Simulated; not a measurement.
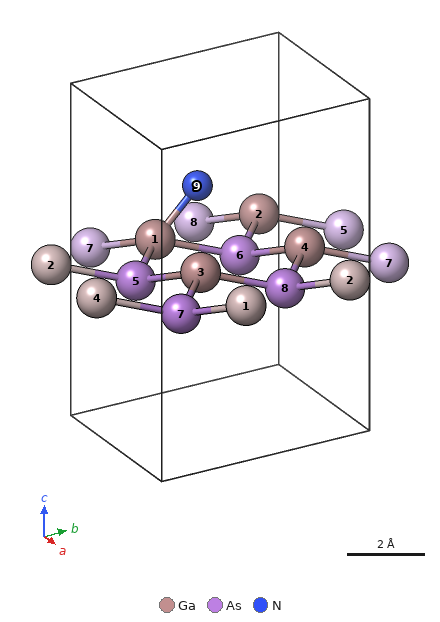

Fig. 1: The structure as given in the input (ball-and-stick view of the cell of the calculation, with the vacuum cut short, seen slightly off an axis; neighbours outside the cell are drawn fainter; atoms are numbered from 1 in the order of the input).

# Run report: Ga4As4N, geometry relaxation (part 1 of 2)

- system: Ga4As4N (slab, 9 atoms in the cell)
- method: DFT PBE+D3(BJ), scalar-relativistic, plane waves, PAW, PAW set soft_1, spin-polarised

The input holds or restrains some coordinates. Figures and captions count atoms from 1; the log counts them from 0 in places.

### Input
```yaml
crystal:
  lattice:
    - [8.0483015689, 0.0, 0.0]
    - [-4.0241507844, 6.9700336159, 0.0]
    - [0.0, 0.0, 16.0876032101]
  atoms:
    - { symbol: Ga, position: [0.1666666667, 0.3333333333, 0.2851638712] }
    - { symbol: Ga, position: [0.1666666667, 0.8333333333, 0.2851638712] }
    - { symbol: Ga, position: [0.6666666667, 0.3333333333, 0.2851638712] }
    - { symbol: Ga, position: [0.6666666667, 0.8333333333, 0.2851638712] }
    - { symbol: As, position: [0.3333333333, 0.1666666667, 0.2486386535] }
    - { symbol: As, position: [0.3333333333, 0.6666666667, 0.2486386535] }
    - { symbol: As, position: [0.8333333333, 0.1666666667, 0.2486386535] }
    - { symbol: As, position: [0.8333333333, 0.6666666667, 0.2486386535] }
    - { symbol: "N", position: [0.25, 0.5, 0.3702791312], spin: 3.0 }
basis:
  ecutwfc: 420
kpoints:
  mp_grid: { grid: [6, 6, 1] }
hamiltonian:
  xc: pbe
  pseudopotentials: { kind: paw, paw: { folder: soft_1 } }
  dispersion: d3bj
scf:
  occupations: { method: gaussian, width: 0.05 }
output:
  forces: true
  eigenvalues: true
  populations: true
magnetization:
  spin_polarized: true
relax:
  adjacent_minimum: "off"
  f_tol: 0.025
  max_steps: 16
  constraints: [{ sites: [0, 1, 2, 3, 4, 5, 6, 7] }, { sites: [8], fix: xy }]
efield:
  axis: 3
  dipole_correction: true
  ramp_width: 0.04
```

Hardware: 2 threads of Arm Neoverse N1, 98 GiB of memory available, shared host.

Launched with:
```bash
dft run input.yaml --threads 2 --pin off --max-ram 6144MiB --backend cpu --events-out ev --progress --plain --runs-dir out
```

### Log
```
Engine: dft, aarch64-unknown-linux-gnu
Pseudopotentials: kind: paw
Pseudopotential: Ga, paw, valence charge 13, recommended cutoff 420 eV (normal), [file]
Pseudopotential: As, paw, valence charge 15, recommended cutoff 420 eV (normal), [file]
Pseudopotential: N, paw, valence charge 5, recommended cutoff 420 eV (normal), [file]
Functional definition: PBE
  parameter kappa = 0.804
  parameter beta = 0.06672455060314922
  exchange = pbe_x(kappa = kappa, mu = beta*pi^2/3)
  correlation = pbe_c(beta = beta)
Crystal: 9 atoms, lattice volume = 902.465 Å³
Basis set: ecut = 420 eV, 17639 PW (Γ), exchange–correlation on 108×108×216 points (8 copies of the dense FFT grid, shifted against one another)
Bands: 72, of which v1, the nominal top of the filled ones, is band 59 counted from 1 (58 counted from 0)
Symmetry: 2 space group operations
k-points: 13 of 36 (time reversal used)
Non-local potential: Ga, projectors of the file, l = 0: 2, l = 1: 2, l = 2: 3, l = 3: 1
Non-local potential: As, projectors of the file, l = 0: 2, l = 1: 2, l = 2: 3, l = 3: 1
Non-local potential: N, projectors of the file, l = 0: 2, l = 1: 2, l = 2: 1
PAW form: soft (Blöchl's): semilocal exchange-correlation on the pseudo side does not see the compensation charge
PAW one-centre angular grid: Ga, 590 points (default); XC on 64 Gauss nodes
PAW one-centre angular grid: As, 590 points (default); XC on 64 Gauss nodes
PAW one-centre angular grid: N, 110 points (default); XC on 64 Gauss nodes
Initial density: superposition of atomic densities (neutral atoms: chi_scale 0, normalization atom)
Starting moments: Σ|m| = 3 μB on 1 of 9 sites
Initial wavefunctions: pseudopotential atomic-orbital guess
Functional: x = pbe(κ = 0.804, μ = 0.2195149727645171), c = pbe(β = 0.06672455060314922)
SCF iter   1: F=—  HF=-34938.349926 eV  |F-HF|=—  |Δ(HF+E_count)|=         —  Δρ=2.50e-2 (↑1.11e-2 ↓2.50e-2)  dr2=9.17e0  dr2_m=1.71e0  M=1.000 μB ∫|m|=1.685 μB  β_m=0.30  ethr=3.10e-3  p=0.000 e·Å  D=4.19e-6 V/Å  ΔV_dip=-0.00 eV  dr2_dipole=2.56e-2  V_vac-E_F(+/−)=6.46/6.46 eV  ⟨swp⟩=7.4  Hψ=7854  notcnv=0  defer=3
efield: sawtooth ramp at fractional position 0.7895 (placed from the atoms, in the widest stretch of the axis that holds none; the zero of the levels goes with the place), width 0.0400; the density the first Hamiltonian is built on has a dipole p = 0.000 e·Å; the dipole correction subtracts the counter field D = 4.19e-6 V/Å, which shifts the + side's vacuum level by -0.00 eV against the − side's; the planar-averaged density in the ramp window peaks in size at 4.9e-6 e/Å³
preconditioner: auto → Resta (q_TF=auto, 1.941 Å⁻¹)  ε∞=1.6  [insulator: Δε(μ)=0.157 eV  Ē_g=13.461 eV  σ=0.050 eV  W_gap=0.97  n_scr=110 (ndim 8)  ℏωp=10.8 eV  f_vac=0.697  D(μ)=0.26/eV (n_scr^D=0)  ε∞_Penn≈1.6  vacuum switching on, ρ_ref=1.3e-2 e/Å³]
spin=Collinear: Resta preconditioning applied to the charge; magnetization (m = ρ↑ − ρ↓) channel mixes plain (no charge-response kernel on spin).
SCF iter   2: F=—  HF=-34937.545750 eV  |F-HF|=—  |Δ(HF+E_count)|=   8.04e-1  Δρ=1.42e-2 (↑1.42e-2 ↓1.10e-2)  dr2=2.10e0  dr2_m=8.72e-1  M=1.000 μB ∫|m|=1.688 μB  β_m=0.30  ethr=3.10e-3  p=-0.110 e·Å  D=-2.20e-2 V/Å  ΔV_dip=0.35 eV  dr2_dipole=7.81e-2  V_vac-E_F(+/−)=5.64/5.29 eV  ⟨swp⟩=3.0  Hψ=3254  notcnv=0  defer=169  κ⁻¹=1.0e0(r=1)
SCF iter   3: F=—  HF=-34937.602614 eV  |F-HF|=—  |Δ(HF+E_count)|=   5.69e-2  Δρ=1.05e-2 (↑8.30e-3 ↓1.05e-2)  dr2=7.59e-1  dr2_m=5.30e-1  M=1.000 μB ∫|m|=1.586 μB  β_m=0.30  ethr=1.79e-3  p=0.041 e·Å  D=8.22e-3 V/Å  ΔV_dip=-0.13 eV  dr2_dipole=1.12e-2  V_vac-E_F(+/−)=5.46/5.59 eV  ⟨swp⟩=3.0  Hψ=2424  notcnv=0  defer=170  κ⁻¹=7.2e-2(r=2)
SCF iter   4: F=—  HF=-34937.682741 eV  |F-HF|=—  |Δ(HF+E_count)|=   8.01e-2  Δρ=6.96e-3 (↑6.96e-3 ↓6.54e-3)  dr2=1.65e-1  dr2_m=3.16e-1  M=1.000 μB ∫|m|=1.522 μB  β_m=0.30  ethr=6.49e-4  p=-0.013 e·Å  D=-2.53e-3 V/Å  ΔV_dip=0.04 eV  dr2_dipole=1.03e-4  V_vac-E_F(+/−)=5.23/5.19 eV  ⟨swp⟩=2.6  Hψ=2588  notcnv=0  defer=184  κ⁻¹=9.1e-3(r=3)
SCF iter   5: F=—  HF=-34937.774489 eV  |F-HF|=—  |Δ(HF+E_count)|=   9.17e-2  Δρ=4.86e-3 (↑4.86e-3 ↓4.73e-3)  dr2=1.02e-2  dr2_m=1.87e-1  M=1.000 μB ∫|m|=1.466 μB  β_m=0.30  ethr=1.41e-4  p=-0.037 e·Å  D=-7.48e-3 V/Å  ΔV_dip=0.12 eV  dr2_dipole=1.03e-4  V_vac-E_F(+/−)=5.11/4.98 eV  ⟨swp⟩=2.5  Hψ=2872  notcnv=0  defer=182  κ⁻¹=3.0e-4(r=4)
SCF iter   6: F=—  HF=-34937.833108 eV  |F-HF|=—  |Δ(HF+E_count)|=   5.86e-2  Δρ=3.77e-3 (↑3.72e-3 ↓3.77e-3)  dr2=1.54e-3  dr2_m=1.16e-1  M=1.000 μB ∫|m|=1.420 μB  β_m=0.30  ethr=8.72e-6  p=-0.027 e·Å  D=-5.36e-3 V/Å  ΔV_dip=0.09 eV  dr2_dipole=3.64e-5  V_vac-E_F(+/−)=5.10/5.02 eV  ⟨swp⟩=2.0  Hψ=2878  notcnv=0  defer=182  κ⁻¹=5.2e-5(r=5)
SCF iter   7: F=—  HF=-34937.868477 eV  |F-HF|=—  |Δ(HF+E_count)|=   3.54e-2  Δρ=2.97e-3 (↑2.97e-3 ↓2.97e-3)  dr2=3.74e-4  dr2_m=7.29e-2  M=1.000 μB ∫|m|=1.381 μB  β_m=1.20  ethr=1.32e-6  p=-0.029 e·Å  D=-5.91e-3 V/Å  ΔV_dip=0.10 eV  dr2_dipole=6.16e-8  V_vac-E_F(+/−)=5.12/5.03 eV  ⟨swp⟩=2.6  Hψ=2736  notcnv=0  defer=182
Mixer restart at iter 7: flushing history
spin-set hold released at iteration 7 (site moments contracting): the magnetisation degrees of freedom join the quasi-Newton model from the next iteration; the mixer history was flushed
SCF iter   8: F=—  HF=-34937.915681 eV  |F-HF|=—  |Δ(HF+E_count)|=   4.72e-2  Δρ=6.51e-4 (↑5.61e-4 ↓6.51e-4)  dr2=2.13e-3  dr2_m=2.86e-3  M=1.000 μB ∫|m|=1.270 μB  β_m=1.20  ethr=3.19e-7  p=-0.030 e·Å  D=-5.95e-3 V/Å  ΔV_dip=0.10 eV  dr2_dipole=9.80e-5  V_vac-E_F(+/−)=5.18/5.09 eV  ⟨swp⟩=4.1  Hψ=4105  notcnv=0  defer=181  κ⁻¹=1.0e0(r=1)
density mixer auto → broyden: gapped, with many states about μ (density of states about μ 0.34 of a free-electron gas's, 110 screened modes)
SCF iter   9: F=—  HF=-34937.923112 eV  |F-HF|=—  |Δ(HF+E_count)|=   7.43e-3  Δρ=3.56e-4 (↑3.56e-4 ↓1.09e-4)  dr2=1.11e-3  dr2_m=3.14e-4  M=1.000 μB ∫|m|=1.219 μB  β_m=1.20  ethr=3.19e-7  p=-0.037 e·Å  D=-7.39e-3 V/Å  ΔV_dip=0.12 eV  dr2_dipole=6.37e-5  V_vac-E_F(+/−)=5.19/5.07 eV  ⟨swp⟩=3.0  Hψ=4215  notcnv=0  defer=181  κ⁻¹=1.1e-1(r=2)
SCF iter  10: F=—  HF=-34937.926208 eV  |F-HF|=—  |Δ(HF+E_count)|=   3.10e-3  Δρ=1.50e-4 (↑1.50e-4 ↓1.14e-4)  dr2=2.49e-4  dr2_m=9.29e-5  M=1.000 μB ∫|m|=1.202 μB  β_m=1.20  ethr=3.19e-7  p=-0.034 e·Å  D=-6.72e-3 V/Å  ΔV_dip=0.11 eV  dr2_dipole=3.66e-6  V_vac-E_F(+/−)=5.19/5.08 eV  ⟨swp⟩=2.1  Hψ=2714  notcnv=0  defer=181  κ⁻¹=5.3e-3(r=3)
SCF iter  11: F=—  HF=-34937.930373 eV  |F-HF|=—  |Δ(HF+E_count)|=   4.17e-3  Δρ=5.17e-5 (↑5.17e-5 ↓4.77e-5)  dr2=7.49e-5  dr2_m=1.96e-6  M=1.000 μB ∫|m|=1.181 μB  β_m=1.20  ethr=2.13e-7  p=-0.035 e·Å  D=-6.96e-3 V/Å  ΔV_dip=0.11 eV  dr2_dipole=3.16e-7  V_vac-E_F(+/−)=5.20/5.09 eV  ⟨swp⟩=2.3  Hψ=2715  notcnv=0  defer=181  κ⁻¹=5.8e-4(r=4)
SCF iter  12: F=—  HF=-34937.932589 eV  |F-HF|=—  |Δ(HF+E_count)|=   2.22e-3  Δρ=1.89e-5 (↑1.50e-5 ↓1.89e-5)  dr2=5.49e-6  dr2_m=7.08e-7  M=1.000 μB ∫|m|=1.169 μB  β_m=1.20  ethr=1.34e-8  p=-0.035 e·Å  D=-7.10e-3 V/Å  ΔV_dip=0.11 eV  dr2_dipole=6.09e-9  V_vac-E_F(+/−)=5.20/5.09 eV  ⟨swp⟩=13.5  Hψ=11264  notcnv=0  κ⁻¹=1.0e-4(r=5)
SCF iter  13: F=—  HF=-34937.932746 eV  |F-HF|=—  |Δ(HF+E_count)|=   1.57e-4  Δρ=7.68e-6 (↑7.68e-6 ↓7.53e-6)  dr2=1.07e-6  dr2_m=3.00e-8  M=1.000 μB ∫|m|=1.168 μB  β_m=1.20  ethr=4.69e-9  p=-0.035 e·Å  D=-7.10e-3 V/Å  ΔV_dip=0.11 eV  dr2_dipole=7.86e-9  V_vac-E_F(+/−)=5.21/5.09 eV  ⟨swp⟩=7.7  Hψ=7198  notcnv=0  κ⁻¹=1.8e-5(r=6)
SCF iter  14: F=-34937.932748 eV  HF=-34937.932749 eV  |F-HF|=9.84e-7  |Δ(HF+E_count)|=   2.69e-6  Δρ=4.43e-6 (↑4.43e-6 ↓4.33e-6)  dr2=3.20e-7  dr2_m=8.04e-9  M=1.000 μB ∫|m|=1.168 μB  ethr=9.15e-10  p=-0.035 e·Å  D=-7.09e-3 V/Å  ΔV_dip=0.11 eV  dr2_dipole=1.34e-10  V_vac-E_F(+/−)=5.21/5.09 eV  ⟨swp⟩=4.7  Hψ=5434  notcnv=0
SCF 1 converged in 14 iterations: F = -34937.932748 eV  dr2 = 3.20e-7
  greatest PAW one-centre occupation: 0.999 electrons in one spin orbital (limit 2), on the As atom at site 5 (counted from 0), in its partial waves of l = 2
relax step   1: F+E_penalty+E_count = -34937.93274754 eV  Δ(F+E_penalty+E_count) = +0.000e0 eV  max|allowed force component| = 2.785e-2 eV/Å  Δτ_max = 0.0000 Å  (14 SCF iters, dr2 threshold 1.56e-5 eV, accepted)
Initial density: handed on by an earlier stage of this run
Starting moments: Σ|m| = 3 μB on 1 of 9 sites; this step starts from the density that it was given
Initial wavefunctions: those handed on with the density
iter 1 solved again at ethr=1.25e-8 eV; its pass at ethr=3.10e-3 eV (dr2=1.47e-5 eV) is discarded
SCF iter   1: F=—  HF=-34937.932762 eV  |F-HF|=—  |Δ(HF+E_count)|=         —  Δρ=3.97e-5 (↑3.06e-5 ↓3.97e-5)  dr2=1.47e-5  dr2_m=6.22e-6  M=1.000 μB ∫|m|=1.168 μB  β_m=1.20  ethr=1.25e-8  p=-0.035 e·Å  D=-7.09e-3 V/Å  ΔV_dip=0.11 eV  dr2_dipole=1.91e-7  V_vac-E_F(+/−)=5.20/5.09 eV  ⟨swp⟩=1.3  Hψ=4533  notcnv=0
efield: sawtooth ramp at fractional position 0.7895 (handed on by an earlier solve), width 0.0400; the density the first Hamiltonian is built on has a dipole p = -0.035 e·Å; the dipole correction subtracts the counter field D = -7.09e-3 V/Å, which shifts the + side's vacuum level by +0.11 eV against the − side's; the planar-averaged density in the ramp window peaks in size at 5.2e-6 e/Å³
preconditioner: auto → Resta (q_TF=auto, 1.941 Å⁻¹)  ε∞=1.6  [insulator: Δε(μ)=0.451 eV  Ē_g=13.594 eV  σ=0.050 eV  W_gap=1.00  n_scr=110 (ndim 8)  ℏωp=10.8 eV  f_vac=0.718  D(μ)=0.00/eV (n_scr^D=0)  ε∞_Penn≈1.6  vacuum switching on, ρ_ref=1.3e-2 e/Å³]
spin=Collinear: Resta preconditioning applied to the charge; magnetization (m = ρ↑ − ρ↓) channel mixes plain (no charge-response kernel on spin).
SCF iter   2: F=—  HF=-34937.932769 eV  |F-HF|=—  |Δ(HF+E_count)|=   6.40e-6  Δρ=1.46e-5 (↑1.37e-5 ↓1.46e-5)  dr2=5.26e-6  dr2_m=1.13e-7  M=1.000 μB ∫|m|=1.168 μB  β_m=1.20  ethr=1.25e-8  p=-0.035 e·Å  D=-7.03e-3 V/Å  ΔV_dip=0.11 eV  dr2_dipole=5.04e-7  V_vac-E_F(+/−)=5.20/5.09 eV  ⟨swp⟩=2.0  Hψ=2698  notcnv=0  κ⁻¹=1.0e0(r=1)
density mixer auto → broyden: gapped, with many states about μ (density of states about μ 0.34 of a free-electron gas's, 110 screened modes)
SCF iter   3: F=—  HF=-34937.932768 eV  |F-HF|=—  |Δ(HF+E_count)|=   6.07e-7  Δρ=9.73e-6 (↑8.87e-6 ↓9.73e-6)  dr2=8.54e-7  dr2_m=1.18e-8  M=1.000 μB ∫|m|=1.168 μB  β_m=1.20  ethr=4.50e-9  p=-0.035 e·Å  D=-7.10e-3 V/Å  ΔV_dip=0.11 eV  dr2_dipole=1.93e-9  V_vac-E_F(+/−)=5.20/5.09 eV  ⟨swp⟩=2.0  Hψ=1932  notcnv=0  κ⁻¹=3.3e-2(r=2)
SCF iter   4: F=—  HF=-34937.932768 eV  |F-HF|=—  |Δ(HF+E_count)|=   1.75e-7  Δρ=5.54e-6 (↑5.54e-6 ↓5.41e-6)  dr2=2.43e-7  dr2_m=2.56e-9  M=1.000 μB ∫|m|=1.168 μB  β_m=1.20  ethr=7.30e-10  p=-0.035 e·Å  D=-7.10e-3 V/Å  ΔV_dip=0.11 eV  dr2_dipole=8.41e-10  V_vac-E_F(+/−)=5.20/5.09 eV  ⟨swp⟩=2.0  Hψ=2207  notcnv=0  κ⁻¹=4.7e-3(r=3)
SCF iter   5: F=-34937.932768 eV  HF=-34937.932768 eV  |F-HF|=5.87e-9  |Δ(HF+E_count)|=   3.78e-8  Δρ=1.82e-6 (↑1.82e-6 ↓1.76e-6)  dr2=2.70e-8  dr2_m=6.41e-10  M=1.000 μB ∫|m|=1.168 μB  ethr=8.55e-11  p=-0.035 e·Å  D=-7.10e-3 V/Å  ΔV_dip=0.11 eV  dr2_dipole=3.06e-10  V_vac-E_F(+/−)=5.20/5.09 eV  ⟨swp⟩=7.5  Hψ=6643  notcnv=0
SCF 2 converged in 5 iterations: F = -34937.932768 eV  dr2 = 2.70e-8
relax step   2: F+E_penalty+E_count = -34937.93276772 eV  Δ(F+E_penalty+E_count) = -2.018e-5 eV  max|allowed force component| = 1.597e-2 eV/Å  Δτ_max = 0.0009 Å  (5 SCF iters, accepted)
```

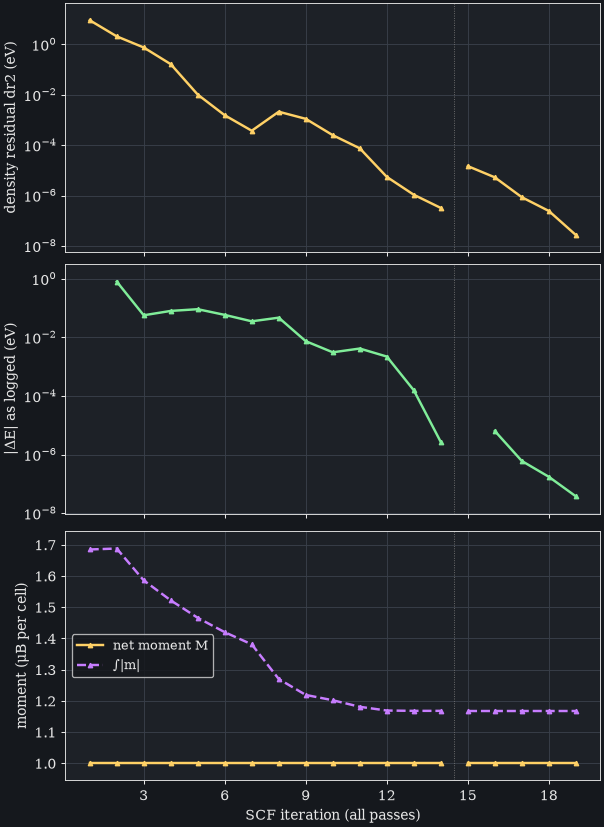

Fig. 2: Convergence of the self-consistent field: density residual dr2, size of the energy change and magnetic moment against the SCF iteration. The dotted lines part the SCF passes of the relaxation: geometry steps, rejected trials and re-solves on a re-selected basis. The passes take 14 and 5 iterations. The net moment stays at 1.0 μB per cell.
